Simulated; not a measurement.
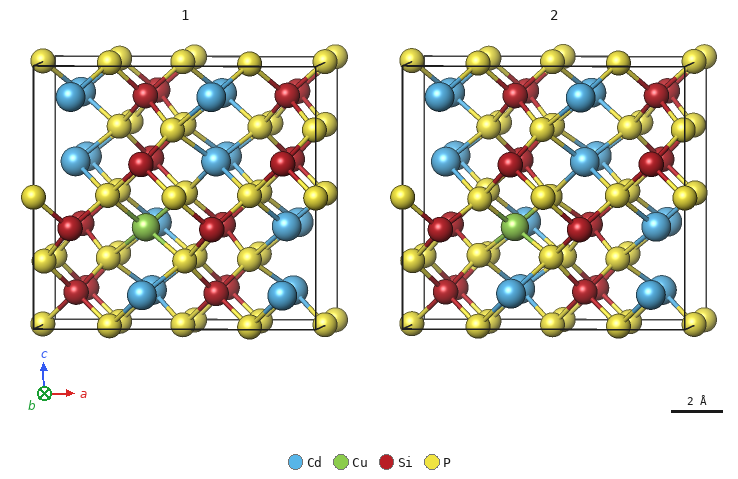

Two geometries of a defect cell of composition Cd$_{15}$CuSi$_{16}$P$_{32}$, drawn at one scale. One is the start of a relaxation, the other its converged end. The picture is a ball-and-stick view of the cell of the calculation (origin shifted), seen from a free direction.

The calculation used an electronic-structure code, DFT, PBEsol, PAW, plane waves. Settings: plane-wave cutoff 420 eV; k-point mesh 1 × 1 × 1; mesh shifted by (0.25, 0.25, 0.25); collinear spin; atoms relaxed in a fixed cell; force threshold 0.03 eV/Å; at most 80 steps.

Which of the two is the end point?

Structure 2 is the relaxed one. The atoms of the start lie slightly off their symmetric places, so part of the fall in energy undoes that. The atom that moves furthest is a P atom (0.23 Å along [−3 −2 −3]). By element the largest moves are P 0.23 Å, Si 0.08 Å, Cd 0.07 Å, Cu 0.01 Å. The lattice vectors keep their values. Near-neighbour distances that change, for instance: Cu–P 2.553 → 2.314 Å, Cu–P 2.548 → 2.331 Å, Cu–P 2.523 → 2.310 Å, Cu–P 2.523 → 2.332 Å. Bond angles that change, for instance: Cu–P–Si 104.6° → 111.8°, Cd–P–Si 109.1° → 102.5°, P–Si–P 108.9° → 115.3°. After 3 geometry steps the energy has fallen by 0.952 eV per cell of the calculation. The largest force component goes from 1.2 to 0.024 eV/Å. The run took 9.7 s on 1 × NVIDIA GB300 Max-Q with 8 threads of Arm Neoverse-V2, peak memory 2.2 GiB.
